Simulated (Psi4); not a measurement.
# SiO2 (silicon dioxide molecule), step by step, part 2 of 2

Psi4 1.11. Earlier steps stand in the parts before.

## Step 3: Vibrational wavenumbers at HF/6-31+G(d) (Cartesian functions) (run 2)

Contents of calc.dat:

```
memory 1.6 GB

molecule geom {
  0 1
  O      0.000000     0.000000    -1.485455
  Si     0.000000     0.000000     0.000020
  O      0.000000     0.000000     1.485435
  units angstrom
}

set globals {
  t 600.0
  rotational_symmetry_number 2
  scf_type pk
}

e, wfn = frequencies("hf/6-31+G*", return_wfn=True)
print_variables()
```

On the command line:

```bash
$ psi4 -n 1 calc.dat calc.out
```

calc.out (excerpt; [...] marks lines left out):

```text
[...]
  Running in c2v symmetry.
[...]
  Nuclear repulsion =   91.197833632257016
[...]
  Multiplicity = 1
[...]
  Nalpha       = 15
  Nbeta        = 15
[...]
    Number of basis functions: 61
[...]
   @RHF iter   1:  -438.39197460791445   -8.69076e-01   2.06559e-02 ADIIS/DIIS
[...]
  -Total Gradient:
     Atom            X                  Y                   Z
    ------   -----------------  -----------------  -----------------
       1        0.000000000000     0.000000000000    -0.000211510208
       2        0.000000000000     0.000000000000     0.000080348295
       3        0.000000000000     0.000000000000     0.000131161914
[...]
   @RHF iter  11:  -438.63053091566371    3.41061e-13   2.59239e-09 DIIS
[...]
  @RHF Final Energy:  -438.63053091566371
   => Energetics <=
    Nuclear Repulsion Energy =             91.1978336322570158
    One-Electron Energy =                -788.8973148573663821
    Two-Electron Energy =                 259.0689503094456541
    Total Energy =                       -438.6305309156637122
[...]
 Multipole Moments:
 ------------------------------------------------------------------------------------
     Multipole            Electronic (a.u.)      Nuclear  (a.u.)        Total (a.u.)
 ------------------------------------------------------------------------------------
 L = 1.  Multiply by 2.5417464519 to convert [e a0] to [Debye]
 Dipole X            :          0.0000000            0.0000000            0.0000000
 Dipole Y            :          0.0000000            0.0000000            0.0000000
 Dipole Z            :          0.0000997            0.0000002            0.0001000
 Magnitude           :                                                    0.0001000
[...]
  ==> Harmonic Vibrational Analysis <==
[...]
  Freq [cm^-1]                 298.6209            298.6209           1100.7216
[...]
  IR activ [km/mol]            162.0883            162.0883             0.0000
[...]
  Freq [cm^-1]                1584.0379
[...]
  IR activ [km/mol]            203.0313
[...]
  Total E_0, Enthalpy at 0 [K]                                                         -438.62305397 [Eh]
[...]
  Total H, Enthalpy at  600.00 [K]                                                     -438.61325207 [Eh]
[...]
  Total G, Gibbs energy at  600.00 [K]                                                 -438.67374515 [Eh]
[...]
```

Standard output:

```text
Warning: used thermodynamics relations inappropriate for low-frequency modes: ['298.6209' '298.6209']
```

Run time: 11 s. Hardware: 1 thread of AMD EPYC 7B13 (Zen 3), shared host; peak memory 0.25 GiB.

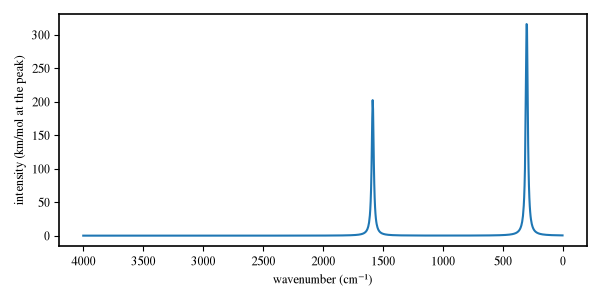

Harmonic infrared spectrum, unscaled, lines broadened by 10 cm⁻¹.

## Step 4: The energy at FNO-CCSD(T)/cc-pVTZ (run 3)

Contents of o2si.inp:

```
memory 1600 mb

molecule m {
  O     -1.376180     0.691619     0.028605
  Si    -0.048382     0.026665    -0.009174
  O      1.279495    -0.637994    -0.046951
  symmetry c1
}

set {
  basis cc-pVTZ
  scf_type pk
  freeze_core true
}

result = energy('fno-ccsd(t)')
print_variables()
```

On the command line:

```bash
$ psi4 -i o2si.inp -o o2si.out -n 1
```

o2si.out (excerpt; [...] marks lines left out):

```text
[...]
  Running in c1 symmetry.
[...]
  Nuclear repulsion =   91.197824175690243
[...]
  Multiplicity = 1
[...]
  Nalpha       = 15
  Nbeta        = 15
[...]
    Number of basis functions: 94
[...]
   @RHF iter   1:  -438.49589642785742   -9.02924e-01   8.09098e-03 ADIIS/DIIS
[...]
   @RHF iter  11:  -438.72065326866465   -4.03588e-12   2.62042e-09 DIIS
[...]
    Orbital Energies [Eh]
    ---------------------
    Doubly Occupied:
       1A    -68.865106     2A    -20.575847     3A    -20.575830
       4A     -6.217675     5A     -4.324071     6A     -4.324071
       7A     -4.322094     8A     -1.329397     9A     -1.300964
      10A     -0.649604    11A     -0.569546    12A     -0.553371
      13A     -0.553371    14A     -0.509459    15A     -0.509459
[...]
  @RHF Final Energy:  -438.72065326866465
   => Energetics <=
    Nuclear Repulsion Energy =             91.1978241756902435
    One-Electron Energy =                -789.4772283272668574
    Two-Electron Energy =                 259.5587508829119656
    Total Energy =                       -438.7206532686646483
[...]
 Multipole Moments:
 ------------------------------------------------------------------------------------
     Multipole            Electronic (a.u.)      Nuclear  (a.u.)        Total (a.u.)
 ------------------------------------------------------------------------------------
 L = 1.  Multiply by 2.5417464519 to convert [e a0] to [Debye]
 Dipole X            :         -0.0004132           -0.0000011           -0.0004143
 Dipole Y            :         -0.0000006           -0.0000000           -0.0000006
 Dipole Z            :          0.0000920            0.0000002            0.0000923
 Magnitude           :                                                    0.0004244
[...]
      * MP2 total energy:                   -439.303213201020
[...]
      * MP2 total energy:                   -439.303213201020
[...]
      * MP3 total energy:                   -439.280130273452
[...]
      * CCSD total energy:                  -439.292345349775
[...]
      * CCSD(T) total energy                -439.320458892871
[...]
```

Wall time 38 s (1 thread of AMD EPYC 7B13 (Zen 3), shared host); peak memory 0.74 GiB.

## Step 5: Outcome

The summary covers parts 1 to 2.

| quantity | value |
| --- | --- |
| run 1, HF/6-31+G*: total energy at the end | -438.63009 Eh |
| run 1, HF/6-31+G*: dipole moment | 0.00 D |
| run 1, HF/6-31+G*: HOMO energy | -14.04 eV |
| run 1, HF/6-31+G*: LUMO energy | -0.37 eV |
| run 1, HF/6-31+G*: HOMO–LUMO gap | 13.67 eV |
| run 2, HF/6-31+G*: total energy | -438.63053 Eh |
| run 2, HF/6-31+G*: lowest harmonic wavenumber | 299 cm⁻¹ |
| run 2, HF/6-31+G*: highest harmonic wavenumber | 1584 cm⁻¹ |
| run 2, HF/6-31+G*: zero-point energy | 19.6 kJ/mol |
| run 2, HF/6-31+G*: ideal-gas entropy at 600 K (symmetry number 2 as used) | 63.3 cal/(mol K) |
| run 3, FNO-CCSD(T)/cc-pVTZ: total energy | -439.32046 Eh |
| run 3, FNO-CCSD(T)/cc-pVTZ: HOMO energy (Hartree–Fock orbitals) | -13.86 eV |
| run 3, FNO-CCSD(T)/cc-pVTZ: LUMO energy (Hartree–Fock orbitals) | 0.29 eV |
| run 3, FNO-CCSD(T)/cc-pVTZ: HOMO–LUMO gap (Hartree–Fock orbitals) | 14.16 eV |
| run 3, FNO-CCSD(T)/cc-pVTZ: correlation energy (7 core orbitals frozen) | -599.8 mEh |
| run 3, FNO-CCSD(T)/cc-pVTZ: (T) correction | -28.11 mEh |
| run 3, FNO-CCSD(T)/cc-pVTZ: T1 diagnostic | 0.023 |

In words: The optimisation (run 1, HF/6-31+G*) took 5 steps and changed the energy by -0.028 eV. All 4 modes (run 2, HF/6-31+G*) are real, so the shape is a minimum at this level. The T1 diagnostic (run 3, FNO-CCSD(T)/cc-pVTZ) of 0.023 is above the customary mark for such species, so a single reference may not serve. The triples (run 3, FNO-CCSD(T)/cc-pVTZ) make up 4.7 % of the correlation energy.
